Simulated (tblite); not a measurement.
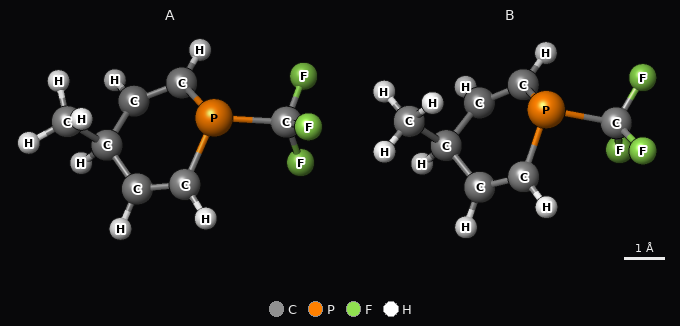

Two geometries of C7H8F3P, drawn at one scale. One is the start of a relaxation, the other its converged end. The picture is a ball-and-stick view, seen at a tilt.

Method: tblite, GFN2-xTB geometry optimisation, gas phase. 

Question: Which geometry has the lower energy?

Answer: Structure B is the relaxed one. After 101 geometry steps the energy has fallen by 103.7 kJ/mol. The largest move after the best rigid fit is that of an F atom, 0.74 Å. Largest moves by element: F 0.74 Å, H 0.66 Å, P 0.40 Å, C 0.26 Å. Among the contacts that change: C–C 1.449 → 1.502 Å, C–F 1.385 → 1.341 Å, C–P 1.853 → 1.812 Å, C–P 1.856 → 1.897 Å. Bond angles that change, for instance: C–P–C 111.4° → 95.5°, C–P–C 109.7° → 95.4°, C–C–C 120.1° → 111.4°. Groups turn about C–C by about 30°, C–P by about 25°.

Time and hardware: the GFN2-xTB geometry optimisation behind this (19 atoms in its input) took 0.89 s of wall time on one thread of Arm Neoverse V1, with a peak memory of 0.18 GiB. The host was shared with other jobs, which can slow a run.
